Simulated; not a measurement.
**AlH$_{2}$NS (SMILES [NH-][Al+][SH]): density, localisation and related maps**

Input file:

```
crystal:
  periodic: [false, false, false]
  atoms:
    - {symbol: Al, position_ang: [0.485652, -0.190381, 0.312767]}
    - {symbol: N, position_ang: [-0.166420, -0.743663, -1.141481]}
    - {symbol: S, position_ang: [2.042442, 0.590461, 1.656982]}
    - {symbol: H, position_ang: [-1.105630, -1.092414, -1.366502]}
    - {symbol: H, position_ang: [1.643585, 1.880908, 1.445760]}
basis:
  gaussian:
    orbitals: def2-TZVPD
hamiltonian:
  xc: pbe0
output:
  forces: true
  orbitals: {seedname: orbitals}
```

Command:

```sh
dft run input.yaml --threads 1 --pin off --max-ram 2610MiB --events-out events.jsonl --progress --plain --runs-dir runs
```

Geometry: BLYP-D3(BJ)/def2-SVP.

Method: isolated molecule in a Gaussian basis; Kohn-Sham density functional theory, functional PBE0.

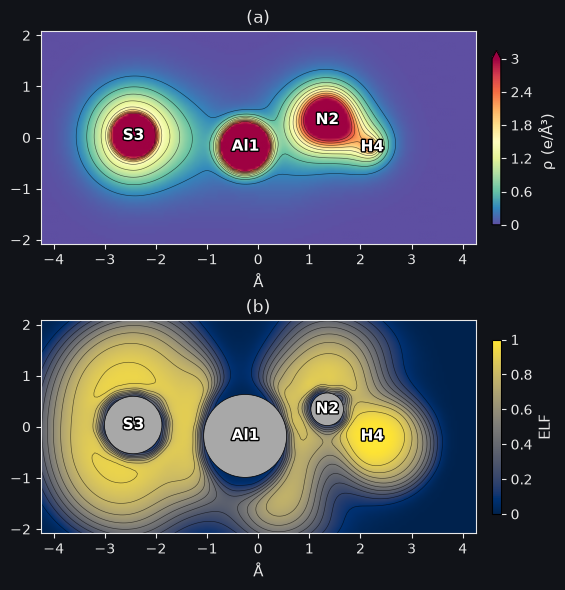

Figure 1. (a) electron density; (b) ELF on the plane of atoms Al1, N2 and H4. Grey discs cover the atomic cores in the ELF map.

Question: What does the map show?

Answer:
- The plane passes through Al, N, S and H nuclei.
- Al–N (1.69 Å): ρ at the midpoint is about 0.94 e/Å³; the ELF peaks at about 0.85 in the valence shell of N, 0.6 Å from its nucleus, and is about 0.50 at the midpoint.
- Al–S (2.20 Å): the density is about 0.66 e/Å³ at the midpoint; the ELF peaks at about 0.90 in the valence shell of S, 1.0 Å from its nucleus, and is about 0.85 at the midpoint.
- N–H (1.03 Å): ρ is about 2.8 e/Å³ halfway; the ELF climbs to about 1 towards the hydrogen, as it does in any bond to H: an ordinary covalent bond to hydrogen.
- The ELF also peaks beside S3 and N2, away from the bonds: lone-pair regions.

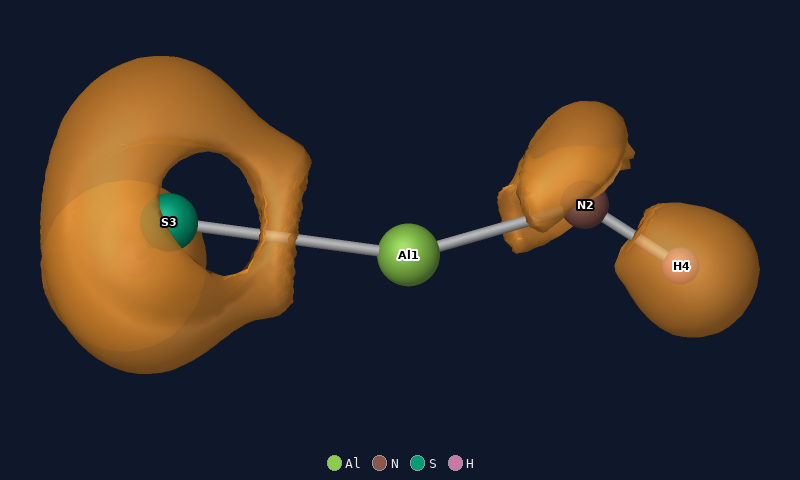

Figure 2. Isosurface of the ELF at 0.85 (orange), seen from one side. Only the valence region is drawn (cores and ρ < 0.01 e/Å³ removed).

Question: Where are the electrons localised?

Answer: At this value the surface marks out two regions around hydrogen nuclei, one region on S in which the atom's valence shell and bonds are merged and one lobe on N, pointing away from the bonds (lone pairs).

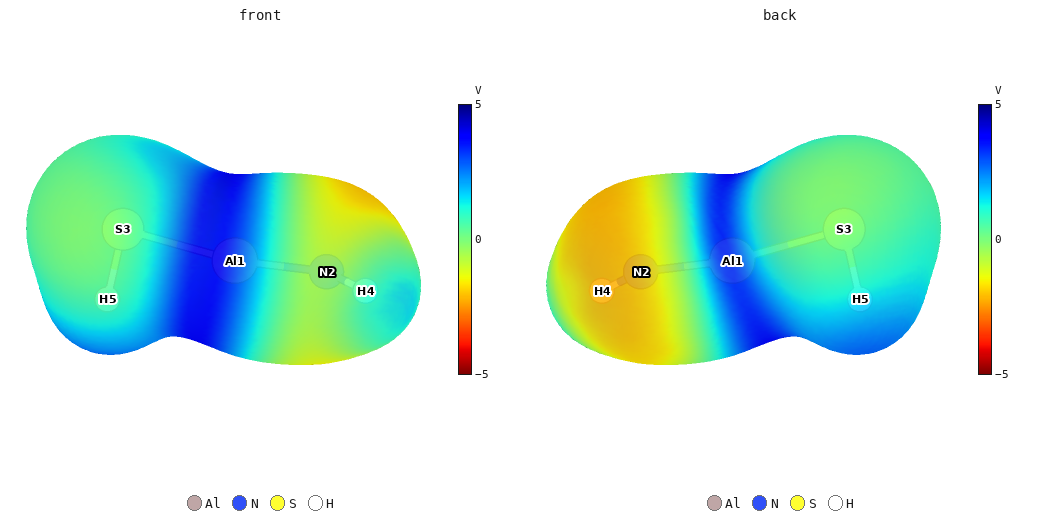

Figure 3. The molecular electrostatic potential painted on the density surface at 0.004 e/bohr³, seen from the front and from behind; red is negative and blue positive.

Question: Describe the electrostatic potential map.

Answer: The most negative region (about −2.2 V) lies over N2, the most positive (about +4.0 V) over Al1. N2 is a likely acceptor of a hydrogen bond.

Question: What dipole moment does the calculation give?

Answer: Its dipole moment is 3.16 D.

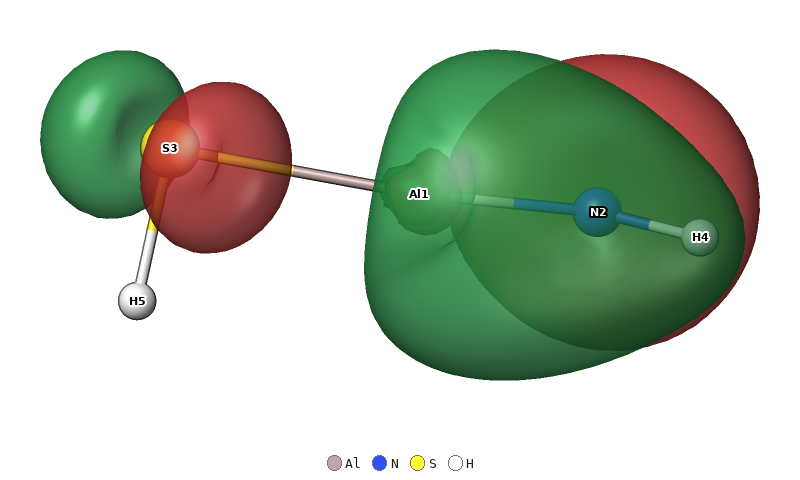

Figure 4. The HOMO−1 at ±0.08 Å⁻³ᐟ² (green and red are the two phases), seen across its widest extent.

Question: Describe this orbital and give its energy.

Answer: By Hirshfeld shares it lies mainly on N2 (about 65 %) and Al1 (about 25 %). Its energy is −6.98 eV.

Time and hardware: the run behind this (5 atoms in its input) took 3.3 s on one thread of Intel Xeon Platinum 8488C (Sapphire Rapids). The host was shared with other jobs. The program was a development build.
